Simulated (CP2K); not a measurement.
# PBE/DZVP-MOLOPT-SR-GTH (core potential) run of HfH2Cl2O2 (SMILES Cl[Hf](Cl)(O)O)

What is the energy change on altering one bond length of HfH2Cl2O2 at PBE/DZVP-MOLOPT-SR-GTH (core potential)? 

The calculation is run with CP2K 2026.2.

1 further run of the same task is left out (set aside as unsound or not needed).

## 1. The molecule

The species is HfH2Cl2O2 (7 atoms), meant as a singlet with charge 0. As SMILES, `Cl[Hf](Cl)(O)O`. The coordinates come from a PBE0-D4/def2-TZVP relaxation. This is one conformer, not always the lowest.

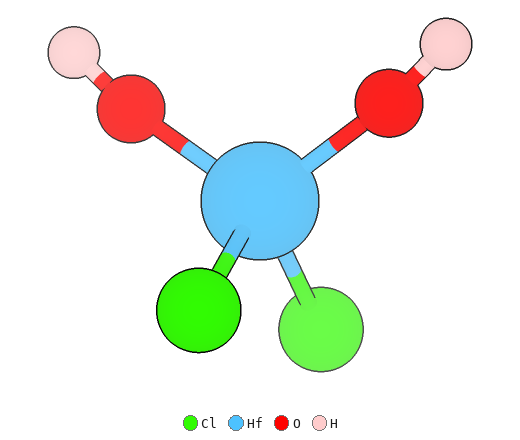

Viewed from a chosen angle; chlorine green, hafnium blue, oxygen red, hydrogen pink.

## 2. The energy at PBE/DZVP-MOLOPT-SR-GTH (core potential)

run.inp reads:

```
&GLOBAL
  PROJECT run
  RUN_TYPE ENERGY
  PRINT_LEVEL MEDIUM
&END GLOBAL
&FORCE_EVAL
  METHOD QUICKSTEP
  &DFT
    BASIS_SET_FILE_NAME BASIS_MOLOPT
    POTENTIAL_FILE_NAME GTH_POTENTIALS
    CHARGE 0
    MULTIPLICITY 1
    # Quickstep
    &QS
      METHOD GPW
      EPS_DEFAULT 1.0E-10
    &END QS
    &MGRID
      CUTOFF 400
      REL_CUTOFF 50
      NGRIDS 4
    &END MGRID
    # isolated system
    &POISSON
      PERIODIC NONE
      POISSON_SOLVER MULTIPOLE
    &END POISSON
    # SCF settings
    &SCF
      SCF_GUESS ATOMIC
      EPS_SCF 1.0E-06
      MAX_SCF 40
      &OT ON
        MINIMIZER DIIS
        PRECONDITIONER FULL_SINGLE_INVERSE
      &END OT
      &OUTER_SCF
        EPS_SCF 1.0E-06
        MAX_SCF 8
      &END OUTER_SCF
    &END SCF
    &XC
      &XC_FUNCTIONAL PBE
      &END XC_FUNCTIONAL
    &END XC
    # extra output
    &PRINT
      &MOMENTS
        PERIODIC F
        REFERENCE COM
        MAX_MOMENT 1
      &END MOMENTS
      &MO_CUBES
        NLUMO 5
        NHOMO -1
        WRITE_CUBE F
      &END MO_CUBES
      &HIRSHFELD OFF
      &END HIRSHFELD
    &END PRINT
  &END DFT
  &SUBSYS
    &CELL
      ABC [angstrom] 10.7 10.5 11.5
      PERIODIC NONE
    &END CELL
    &COORD
      SCALED T
      Cl   0.32480981   0.33124048   0.49376435
      Hf   0.47014252   0.49992810   0.49145913
      Cl   0.67519019   0.41963095   0.47602087
      O    0.43687897   0.60550333   0.36126870
      O    0.45574065   0.59305857   0.63212522
      H    0.41818925   0.66875952   0.30461478
      H    0.44548084   0.65054238   0.69538522
    &END COORD
    &KIND Cl
      BASIS_SET DZVP-MOLOPT-SR-GTH-q7
      POTENTIAL GTH-PBE-q7
    &END KIND
    &KIND Hf
      BASIS_SET DZVP-MOLOPT-SR-GTH-q12
      POTENTIAL GTH-PBE-q12
    &END KIND
    &KIND O
      BASIS_SET DZVP-MOLOPT-SR-GTH-q6
      POTENTIAL GTH-PBE-q6
    &END KIND
    &KIND H
      BASIS_SET DZVP-MOLOPT-SR-GTH-q1
      POTENTIAL GTH-PBE-q1
    &END KIND
  &END SUBSYS
&END FORCE_EVAL
```

Run with:

```sh
$ OMP_NUM_THREADS=1 cp2k.psmp run.inp > run.out
```

The log of the run:

```text
CP2K| version string:                                       CP2K version 2026.2
[...]
 GLOBAL| Method name                                                        CP2K
[...]
 GLOBAL| Run type                                                         ENERGY
[...]
 DFT| Spin restricted Kohn-Sham (RKS) calculation                            RKS
 DFT| Multiplicity                                                             1
[...]
 DFT| Charge                                                                   0
[...]
 FUNCTIONAL| PBE:
 QS| Method:                                                                 GPW
[...]
 QS| Density cutoff [a.u.]:                                                200.0
[...]
 QS| Relative density cutoff [a.u.]:                                        25.0
[...]
                             - Atoms:                                          7
[...]
                             - Spherical basis functions:                     88
[...]
 Number of electrons:                                                         40
[...]
     1 OT DIIS     0.80E-01    9.8     0.16605057      -110.6127381875 -1.11E+02
[...]
    35 OT DIIS     0.80E-01   10.2     0.00000097      -112.6861539957 -2.74E-10
  *** SCF run converged in    35 steps ***
[...]
  Overlap energy of the core charge distribution:               0.00000026918188
  Self energy of the core charge distribution:               -225.83955841232276
  Core Hamiltonian energy:                                     55.70604995066297
  Hartree energy:                                              77.08059480885397
  Exchange-correlation energy:                                -19.63324061207800
  Total energy:                                              -112.68615399570197
[...]
                     Mulliken Population Analysis
 #  Atom  Element  Kind  Atomic population                           Net charge
       1     Cl       1          7.334306                             -0.334306
       2     Hf       2         10.639580                              1.360420
       3     Cl       1          7.331881                             -0.331881
       4     O        3          6.505381                             -0.505381
       5     O        3          6.505230                             -0.505230
       6     H        4          0.841873                              0.158127
       7     H        4          0.841750                              0.158250
 # Total charge                             40.000000                 -0.000000
[...]
  Dipole moment [Debye]
    X= -0.8512528E+00 Y=  0.3550385E+01 Z=  0.2131004E+00  Total=      3.6572229
[...]
 HOMO - LUMO gap [eV] :    5.663523
 ENERGY| Total FORCE_EVAL ( QS ) energy [hartree]           -112.686153995701972
[...]
```

It took 5.5 min on 1 thread of Intel Xeon at 2.50GHz (Skylake/Cascade Lake), shared host; peak memory 1 GiB.

## 3. The distorted shape, same level

gas.inp reads:

```
&GLOBAL
 PROJECT_NAME gas
 RUN_TYPE ENERGY
 PRINT_LEVEL MEDIUM
&END GLOBAL

&FORCE_EVAL
 METHOD QUICKSTEP
 &DFT
  BASIS_SET_FILE_NAME BASIS_MOLOPT
  POTENTIAL_FILE_NAME GTH_POTENTIALS
  &QS
   METHOD GPW
   EPS_DEFAULT 1.0E-10
  &END QS
  &MGRID
   CUTOFF 400
   REL_CUTOFF 50
   NGRIDS 4
  &END MGRID
  &POISSON
   PERIODIC NONE
   POISSON_SOLVER MULTIPOLE
  &END POISSON
  &SCF
   SCF_GUESS ATOMIC
   EPS_SCF 1.0E-06
   MAX_SCF 40
   &OT
    MINIMIZER CG
    PRECONDITIONER FULL_ALL
   &END OT
   &OUTER_SCF
    EPS_SCF 1.0E-06
    MAX_SCF 5
   &END OUTER_SCF
  &END SCF
  &XC
   &XC_FUNCTIONAL PBE
   &END XC_FUNCTIONAL
  &END XC
  &PRINT
   &MOMENTS
    PERIODIC F
    REFERENCE COM
    MAX_MOMENT 1
   &END MOMENTS
   &MO_CUBES
    NLUMO 5
    NHOMO -1
    WRITE_CUBE F
   &END MO_CUBES
   &HIRSHFELD OFF
   &END HIRSHFELD
  &END PRINT
 &END DFT
 &SUBSYS
  &CELL
   ABC 12 12 11.5
   PERIODIC NONE
  &END CELL
  &COORD
   UNIT bohr
   Cl    -5.1030977    -6.7878490     0.0453874
   Hf     0.1864971    -0.7629769    -0.0447865
   Cl     4.3325751    -2.3562428    -0.3802885
   O     -0.4860943     1.3318601    -2.8740656
   O     -0.1047097     1.0849296     3.0121479
   H     -0.8640017     2.5869973    -4.1052599
   H     -0.3121639     2.2255305     4.3869047
  &END COORD
  &TOPOLOGY
   &CENTER_COORDINATES
   &END CENTER_COORDINATES
  &END TOPOLOGY
  &KIND Cl
   BASIS_SET DZVP-MOLOPT-SR-GTH-q7
   POTENTIAL GTH-PBE-q7
  &END KIND
  &KIND Hf
   BASIS_SET DZVP-MOLOPT-SR-GTH-q12
   POTENTIAL GTH-PBE-q12
  &END KIND
  &KIND O
   BASIS_SET DZVP-MOLOPT-SR-GTH-q6
   POTENTIAL GTH-PBE-q6
  &END KIND
  &KIND H
   BASIS_SET DZVP-MOLOPT-SR-GTH-q1
   POTENTIAL GTH-PBE-q1
  &END KIND
 &END SUBSYS
&END FORCE_EVAL
```

Run with:

```sh
$ OMP_NUM_THREADS=1 cp2k.psmp -i gas.inp > gas.out 2>&1
```

The log of the run:

```text
CP2K| version string:                                       CP2K version 2026.2
[...]
 GLOBAL| Method name                                                        CP2K
[...]
 GLOBAL| Run type                                                         ENERGY
[...]
 DFT| Spin restricted Kohn-Sham (RKS) calculation                            RKS
 DFT| Multiplicity                                                             1
[...]
 DFT| Charge                                                                   0
[...]
 FUNCTIONAL| PBE:
 QS| Method:                                                                 GPW
[...]
 QS| Density cutoff [a.u.]:                                                200.0
[...]
 QS| Relative density cutoff [a.u.]:                                        25.0
[...]
                             - Atoms:                                          7
[...]
                             - Spherical basis functions:                     88
[...]
 Number of electrons:                                                         40
[...]
     1 OT CG       0.15E+00    8.6     0.12195176      -110.3948572792 -1.10E+02
[...]
    37 OT CG       0.99E-01    6.6     0.00000099      -112.5448320247 -1.67E-10
  *** SCF run converged in    37 steps ***
[...]
  Overlap energy of the core charge distribution:               0.00000026657728
  Self energy of the core charge distribution:               -225.83955841232276
  Core Hamiltonian energy:                                     55.46538953912322
  Hartree energy:                                              77.34190335479342
  Exchange-correlation energy:                                -19.51256677283161
  Total energy:                                              -112.54483202466048
[...]
                     Mulliken Population Analysis
 #  Atom  Element  Kind  Atomic population                           Net charge
       1     Cl       1          7.503426                             -0.503426
       2     Hf       2         10.632280                              1.367720
       3     Cl       1          7.268648                             -0.268648
       4     O        3          6.472953                             -0.472953
       5     O        3          6.472645                             -0.472645
       6     H        4          0.825063                              0.174937
       7     H        4          0.824985                              0.175015
 # Total charge                             40.000000                 -0.000000
[...]
  Dipole moment [Debye]
    X=  0.4456839E+01 Y=  0.9146927E+01 Z=  0.1055611E+00  Total=     10.1755014
[...]
 HOMO - LUMO gap [eV] :    0.434318
 ENERGY| Total FORCE_EVAL ( QS ) energy [hartree]           -112.544832024660479
[...]
```

Wall time 8.1 min (1 thread of Intel Xeon at 2.50GHz (Skylake/Cascade Lake), shared host); peak memory 1.3 GiB.

## 4. Outcome

At PBE/DZVP-MOLOPT-SR-GTH (core potential):

| quantity | value |
| --- | --- |
| first shape: total energy | -112.68615 Eh |
| first shape: dipole moment | 3.66 D |
| first shape: HOMO energy | -7.55 eV |
| first shape: LUMO energy | -1.89 eV |
| first shape: HOMO–LUMO gap | 5.66 eV |
| distorted shape: total energy | -112.54483 Eh |
| distorted shape: dipole moment | 10.18 D |
| distorted shape: HOMO energy | -4.86 eV |
| distorted shape: LUMO energy | -4.43 eV |
| distorted shape: HOMO–LUMO gap | 0.43 eV |
| energy change with the Cl1–Hf2 bond stretched from 2.357 to 4.243 Å | 3.846 eV |

One bond (distorted shape) is far stretched, which a spin-restricted single reference describes badly; a broken-symmetry solution may lie lower. With the Cl1–Hf2 bond stretched from 2.357 to 4.243 Å the energy rises by 3.85 eV (89 kcal/mol). The first shape isn't relaxed at this level, so the change isn't measured from a minimum. A restricted reference can't describe the breaking bond well at this length.
